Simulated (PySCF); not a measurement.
## Run report: CH6B2, geometry relaxation

CH6B2, computed with PBE0-D3(BJ)/ma-def2-SVP geometry optimisation, gas phase (PySCF 2.14.0).

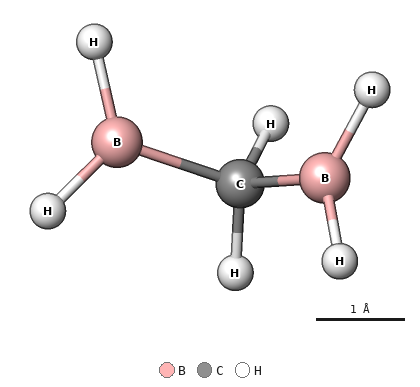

Fig. 1: The structure as given in the input (ball-and-stick view, seen at a tilt). Bond lengths as drawn: B–C 1.57 Å, B–H 1.17 Å and C–H 1.09 Å.

Results in brief:

```csv
quantity,value
outcome,converged
total energy,−91.174408 hartree
dipole moment,0.81 D
point group,Cs
hardware,"1 CPU thread, shared host"
wall time,12 s
peak memory,0.35 GiB
```

Input:
```
{"job": {"xc": "PBE0", "basis": "ma-def2-SVP", "d3": "d3bj", "grid": 1, "kind": "geom"}, "charge": 0, "multiplicity": 1}
B     -0.560606     1.149221    -0.116789
C     -0.493949    -0.417639    -0.080542
B      1.014439    -0.770658     0.164004
H     -0.483403     1.720022    -1.135068
H     -0.670166     1.756979     0.876812
H     -1.096755    -0.791918     0.746049
H     -0.846780    -0.843357    -1.018343
H      1.725479    -0.984495    -0.740061
H      1.438864    -0.806168     1.253579
```

The first line tells a small driver script what to run in PySCF; the rest is the geometry in Å.

Launch command:
```bash
OMP_NUM_THREADS=1 python <driver script> task.json out
```

Output:
```
step   0  E = -91.17035948  max force = 0.024301
step   1  E = -91.17383312  max force = 0.002764
step   2  E = -91.17388492  max force = 0.000722
step   3  E = -91.17391190  max force = 0.000880
step   4  E = -91.17404775  max force = 0.005536
step   5  E = -91.17415200  max force = 0.005416
step   6  E = -91.17434355  max force = 0.003605
step   7  E = -91.17440821  max force = 0.000150
step   8  E = -91.17440812  max force = 0.000132
optimisation converged
```

Trajectory as extended XYZ (Å, eV, eV/Å), 9 frames, from step=0 to step=8:
```
9
Properties=species:S:1:pos:R:3:forces:R:3 step=0 energy=-2480.87185
B    -0.5606    1.1492   -0.1168   -0.0635  -1.2496   0.0337
C    -0.4940   -0.4176   -0.0805    0.3482   0.2898  -0.0603
B     1.0144   -0.7707    0.1640   -1.2296   0.1634  -0.1696
H    -0.4834    1.7200   -1.1351    0.0913   0.5141  -0.8741
H    -0.6702    1.7570    0.8768   -0.0664   0.5462   0.8614
H    -1.0968   -0.7919    0.7460   -0.1342  -0.0286   0.5485
H    -0.8468   -0.8434   -1.0183    0.0103  -0.0674  -0.5085
H     1.7255   -0.9845   -0.7401    0.6418  -0.1591  -0.7726
H     1.4389   -0.8062    1.2536    0.4021  -0.0088   0.9413
9
Properties=species:S:1:pos:R:3:forces:R:3 step=1 energy=-2480.96637
B    -0.5730    1.1381   -0.1173    0.0520   0.1323   0.0026
C    -0.4940   -0.4164   -0.0906   -0.1421  -0.1249  -0.0238
B     0.9959   -0.7884    0.1657    0.1391   0.0371   0.0141
H    -0.4936    1.7460   -1.1628   -0.0201  -0.0348   0.0393
H    -0.6754    1.7737    0.9094   -0.0009  -0.0444  -0.0322
H    -1.0918   -0.7780    0.7658    0.0335   0.0273  -0.0169
H    -0.8327   -0.8334   -1.0529    0.0214   0.0197   0.0191
H     1.7478   -1.0118   -0.7582   -0.0436  -0.0085   0.0365
H     1.4443   -0.8205    1.2911   -0.0393  -0.0038  -0.0386
9
Properties=species:S:1:pos:R:3:forces:R:3 step=2 energy=-2480.96778
B    -0.5658    1.1352   -0.1147   -0.0314   0.0133  -0.0066
C    -0.5000   -0.4228   -0.0980    0.0128   0.0103  -0.0137
B     0.9952   -0.7784    0.1664    0.0074  -0.0371   0.0009
H    -0.4942    1.7455   -1.1573    0.0002  -0.0035   0.0144
H    -0.6614    1.7611    0.9165    0.0157  -0.0134  -0.0056
H    -1.0957   -0.7830    0.7584    0.0048   0.0053   0.0096
H    -0.8331   -0.8362   -1.0621    0.0049   0.0036  -0.0019
H     1.7477   -1.0084   -0.7530   -0.0053   0.0054   0.0131
H     1.4349   -0.8036    1.2936   -0.0091   0.0162  -0.0101
9
Properties=species:S:1:pos:R:3:forces:R:3 step=3 energy=-2480.96851
B    -0.5654    1.1369   -0.1119   -0.0074  -0.0375  -0.0040
C    -0.4988   -0.4218   -0.1083    0.0453   0.0334  -0.0153
B     0.9936   -0.7820    0.1689   -0.0371   0.0017  -0.0089
H    -0.5031    1.7539   -1.1498   -0.0058   0.0145  -0.0042
H    -0.6486    1.7525    0.9253    0.0090   0.0034   0.0122
H    -1.0971   -0.7827    0.7459   -0.0119  -0.0081   0.0105
H    -0.8275   -0.8305   -1.0753   -0.0083  -0.0062  -0.0005
H     1.7497   -1.0214   -0.7437    0.0132  -0.0093  -0.0012
H     1.4247   -0.7957    1.2984    0.0031   0.0080   0.0113
9
Properties=species:S:1:pos:R:3:forces:R:3 step=4 energy=-2480.97221
B    -0.5565    1.1452   -0.0838    0.0863  -0.2847  -0.0407
C    -0.4846   -0.4106   -0.2013    0.2421   0.1747   0.0365
B     0.9755   -0.8036    0.1904   -0.2447   0.1653  -0.1020
H    -0.5870    1.8303   -1.0730   -0.0413   0.1152  -0.0870
H    -0.5354    1.6719    0.9985   -0.0203   0.0757   0.1138
H    -1.1109   -0.7853    0.6283   -0.1002  -0.0755   0.0039
H    -0.7758   -0.7796   -1.1921   -0.0824  -0.0571   0.0073
H     1.7635   -1.1399   -0.6550    0.1110  -0.0897  -0.0606
H     1.3378   -0.7210    1.3354    0.0495  -0.0240   0.1289
9
Properties=species:S:1:pos:R:3:forces:R:3 step=5 energy=-2480.97505
B    -0.5560    1.1495   -0.0732    0.1063  -0.2785  -0.0501
C    -0.4694   -0.3998   -0.2401    0.2322   0.1700   0.0584
B     0.9699   -0.8133    0.1985   -0.2290   0.1794  -0.1114
H    -0.6363    1.8662   -1.0368   -0.0481   0.1166  -0.0868
H    -0.4965    1.6406    1.0244   -0.0286   0.0749   0.1174
H    -1.1114   -0.7841    0.5759   -0.1005  -0.0755  -0.0081
H    -0.7487   -0.7551   -1.2386   -0.0888  -0.0617   0.0076
H     1.7697   -1.2024   -0.6123    0.1100  -0.0957  -0.0595
H     1.3054   -0.6944    1.3486    0.0466  -0.0296   0.1325
9
Properties=species:S:1:pos:R:3:forces:R:3 step=6 energy=-2480.98026
B    -0.5672    1.1605   -0.0669    0.0402   0.1519   0.0790
C    -0.4185   -0.3672   -0.2908   -0.1854  -0.1250  -0.1053
B     0.9758   -0.8275    0.2051    0.1436  -0.0135   0.1091
H    -0.7562    1.9284   -0.9849   -0.0009  -0.0531   0.0136
H    -0.4760    1.6150    1.0534   -0.0156  -0.0145  -0.0412
H    -1.0964   -0.7798    0.4929    0.0537   0.0334  -0.0354
H    -0.6997   -0.7180   -1.2930    0.0186   0.0083   0.0215
H     1.7896   -1.3292   -0.5395   -0.0498   0.0221   0.0034
H     1.2781   -0.6735    1.3691   -0.0043  -0.0096  -0.0448
9
Properties=species:S:1:pos:R:3:forces:R:3 step=7 energy=-2480.98202
B    -0.5600    1.1579   -0.0674   -0.0003   0.0013  -0.0023
C    -0.4349   -0.3778   -0.2788    0.0020  -0.0040   0.0077
B     0.9746   -0.8209    0.2055    0.0004   0.0076  -0.0044
H    -0.7197    1.9111   -1.0006    0.0007  -0.0010   0.0004
H    -0.4835    1.6233    1.0470   -0.0002  -0.0007   0.0003
H    -1.1030   -0.7824    0.5130    0.0007   0.0003  -0.0050
H    -0.7155   -0.7313   -1.2790   -0.0003  -0.0003   0.0019
H     1.7843   -1.2926   -0.5598   -0.0023  -0.0023   0.0009
H     1.2870   -0.6788    1.3658   -0.0006  -0.0007   0.0006
9
Properties=species:S:1:pos:R:3:forces:R:3 step=8 energy=-2480.98202
B    -0.5650    1.1555   -0.0690    0.0068  -0.0004   0.0000
C    -0.4346   -0.3805   -0.2759   -0.0042   0.0029  -0.0027
B     0.9783   -0.8155    0.2054   -0.0016  -0.0052   0.0030
H    -0.7234    1.9057   -1.0048   -0.0023  -0.0003   0.0000
H    -0.4916    1.6240    1.0442   -0.0022   0.0002   0.0001
H    -1.1001   -0.7866    0.5170    0.0013  -0.0012   0.0002
H    -0.7148   -0.7371   -1.2751    0.0008  -0.0002   0.0007
H     1.7885   -1.2835   -0.5615    0.0001   0.0009  -0.0004
H     1.2917   -0.6733    1.3655    0.0013   0.0034  -0.0008
```

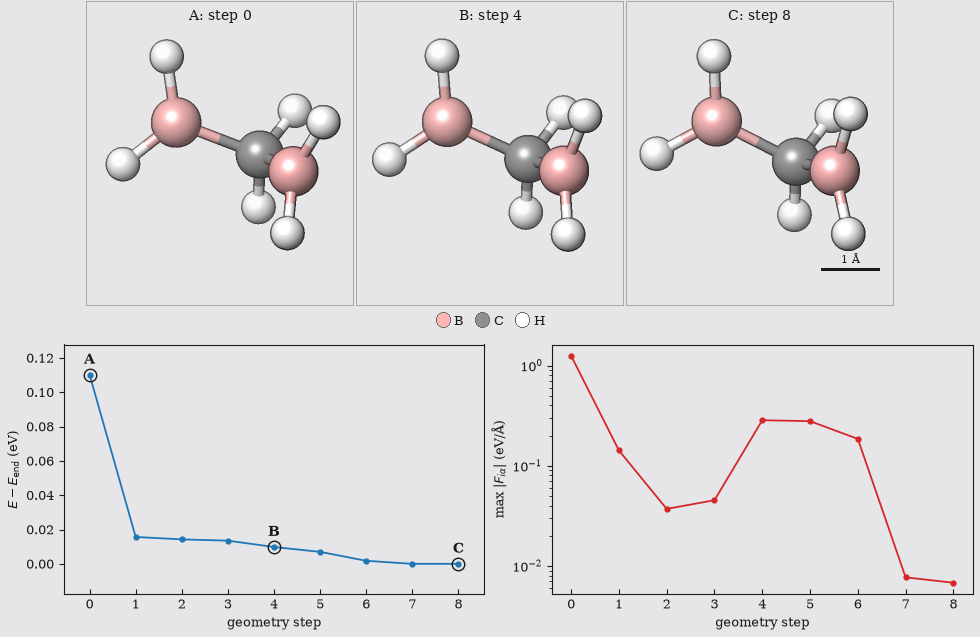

Fig. 2: Frames of the relaxation (ball-and-stick view, seen at a tilt) above the curves, on which the letters mark them (steps are counted from 0).

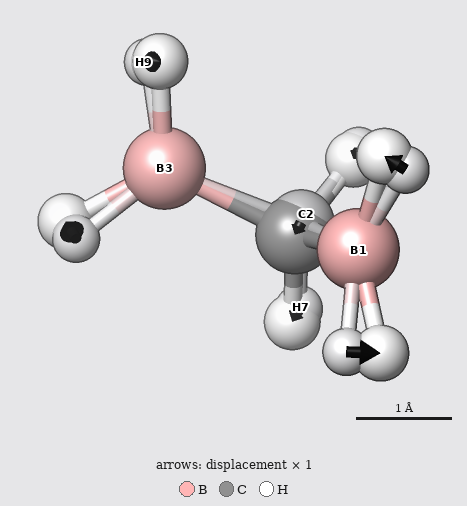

Fig. 3: Start (faint) and end (solid) with the displacements as black arrows, at true length (ball-and-stick view, seen at a tilt). The two geometries are laid on each other by the best rigid fit. The energy falls by 0.110 eV in 8 geometry steps. The largest force component goes from 1.2 to 0.0068 eV/Å. H4 moves most after the best rigid fit: 0.36 Å. Largest moves by element: H 0.36 Å, C 0.14 Å, B 0.03 Å. Among the contacts that change: B1–H4 1.170 → 1.210 Å, C2–H6 1.089 → 1.112 Å, C2–B3 1.568 → 1.555 Å, B1–C2 1.569 → 1.555 Å. Among the angles that change: B1–C2–H6 109.7° → 102.5°, B3–C2–H6 109.7° → 102.8°, B1–C2–H7 110.9° → 114.9°. (Atoms are counted from 1 in the order of the input.)

Hardware used: one thread of Arm Neoverse V2. The machine was shared with other jobs.
